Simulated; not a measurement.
# SbC: candidate structures, part 3 of 3

Which of 2 starting structures gives the lowest energy for SbC? Each is relaxed alike.

DFT PBE, scalar-relativistic, plane waves, PAW. Earlier steps stand in the parts before.

## (9) The relaxation (candidate B)

The input, input.yaml:

```yaml
crystal:
  lattice:
    - [0.0, 2.6418274386, 2.6418274386]
    - [2.6418274386, 0.0, 2.6418274386]
    - [2.6418274386, 2.6418274386, 0.0]
  atoms:
    - { symbol: Sb, position: [0.0, 0.0, 0.0] }
    - { symbol: C, position: [0.25, 0.25, 0.25] }
basis:
  ecutwfc: 420
kpoints:
  mp_grid: { grid: [18, 18, 18] }
hamiltonian:
  xc: pbe
scf:
  occupations: { method: gaussian, width: 0.1 }
output:
  forces: true
  stress: true
  eigenvalues: true
  write_density: true
  write_potential: true
  elf: true
  volumetric_format: npy
relax:
  adjacent_minimum: "off"
  f_tol: 0.01
  max_steps: 80
  cell: { stress_tol: 0.05 }
```

Run with:

```
> dft run input.yaml --threads 1 --pin off --max-ram 2560MiB --backend cpu --events-out ev --progress --plain --runs-dir out
```

Output, shortened:

```text
Warning: RAYON_NUM_THREADS=1 ignored (pool sized by the plan → 1); use --threads N
[...]
Pseudopotentials: kind: paw
Pseudopotential: Sb, paw, valence charge 15, recommended cutoff 420 eV (normal), Sb.paw
Pseudopotential: C, paw, valence charge 4, recommended cutoff 420 eV (normal), C.paw
Functional definition: PBE
[...]
Crystal: 2 atoms, lattice volume = 36.876 Å³
[...]
  F+E_penalty+E_count = -6732.40266233 eV   max|allowed force component| = 4.348e-16 eV/Å   (the final SCF, on the basis selected at the relaxed cell)
  cell:  # Å, volume = 36.7876 Å³
    - [3.3119918213821335e-34, 2.639716122208207, 2.639716122208207]
    - [2.639716122208207, -1.528611609868677e-33, 2.639716122208207]
    - [2.639716122208207, 2.639716122208207, -1.8088570716779344e-33]
  atoms:
    - { symbol: Sb, position: [1.4063900604408849e-33, -1.333488631821919e-33, -1.3881647032861435e-33] }
    - { symbol: C, position: [0.25, 0.25, 0.25] }
```

Run time: 90 s. Hardware: 1 thread of an x86-64 CPU, shared host; peak memory 0.44 GiB.

Step by step:

```
step  E - E(step 1) (eV/cell)  largest force component (eV/Å)  pressure (GPa)  volume (Å³)
   1                   0.0000                          0.0000           -0.18        36.88
   2                  -0.0001                          0.0000            0.02        36.79
   3                   0.0000                          0.0000            0.02        36.79
```

Step 1 is the start. Step 3 repeats the geometry before it on a plane-wave basis chosen anew for that cell, so its energy need not be comparable with the rows above.

Lengths and angles in the start's conventional setting:

|  | before | after | change |
| --- | --- | --- | --- |
| a (Å) | 5.284 | 5.279 | -0.1 % |
| b (Å) | 5.284 | 5.279 | -0.1 % |
| c (Å) | 5.284 | 5.279 | -0.1 % |
| volume (Å³/atom) | 18.44 | 18.39 | -0.2 % |
| shortest distance (Å) | 2.288 | 2.286 | -0.1 % |
| space group (0.01 Å) | F-43m | F-43m | same |

The run keeps the 24 symmetry operations of the start, so it could not have lowered the symmetry.

Axes a, b and c in the maps are those of this run's conventional cell (a, b, c = 5.279, 5.279, 5.279 Å).

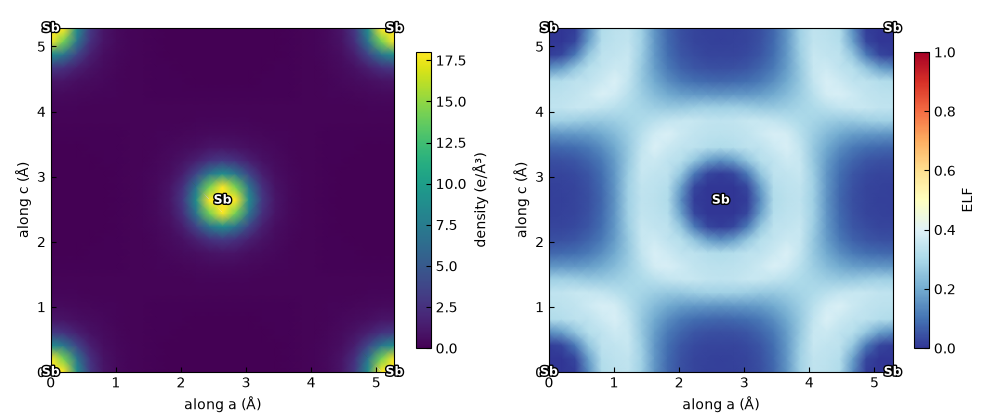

Density (left) and ELF (right) in a lattice plane of the grid's cell (edges 5.28 and 5.28 Å, at 0.000 of the third edge), which holds Sb. Only atoms in the plane are labelled; the density scale stops at 18.00 e/Å³. Both are smooth fields of the valence electrons: close to the nuclei they are not physical.

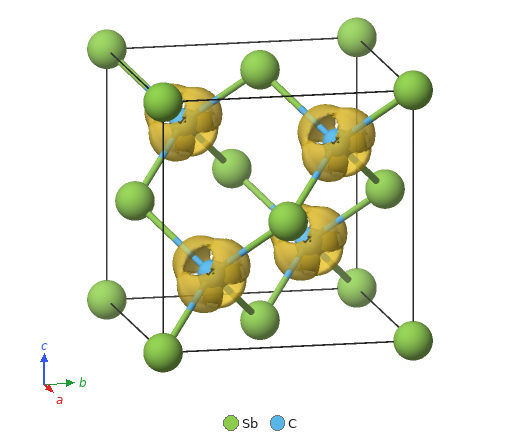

Surface of ELF = 0.78, drawn in one cell.

The highest ELF values outside the cores: 0.84 in the shell around C, 0.7 Å from C.

## (10) What came out

This closing draws on all 3 parts.

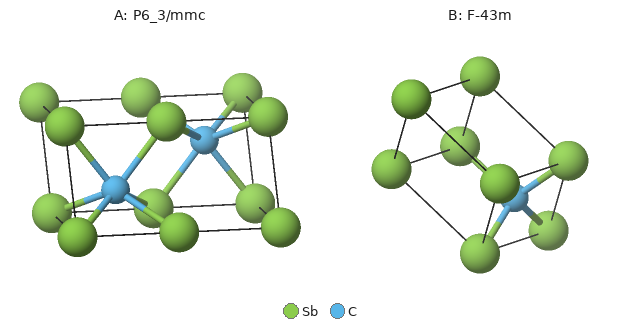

The relaxed structures, one cell each, at one scale.

Formation energies count from the elements, computed with the same settings in runs not shown here.

| candidate | start | space group at the end | atoms | volume (Å³/atom) | energy above the lowest (meV/atom) | gap on the mesh (eV) | formation energy (eV/atom) |
| --- | --- | --- | --- | --- | --- | --- | --- |
| B | zinc blende type (F-43m, No. 216) | F-43m | 2 | 18.39 | 0.0 | 0.00 | +1.516 |
| A | nickel arsenide type (P6_3/mmc, No. 194) | P6_3/mmc | 4 | 15.12 | 132.8 | 0.00 | +1.649 |

The lowest is B, in F-43m; A follows 133 meV/atom higher. Other structures, not tried here, may lie lower. The lowest formation energy here, +1.52 eV/atom, is positive, so the elements lie lower than the structures tried; another structure of the compound can lie lower. Spin-orbit coupling is left out for Sb.
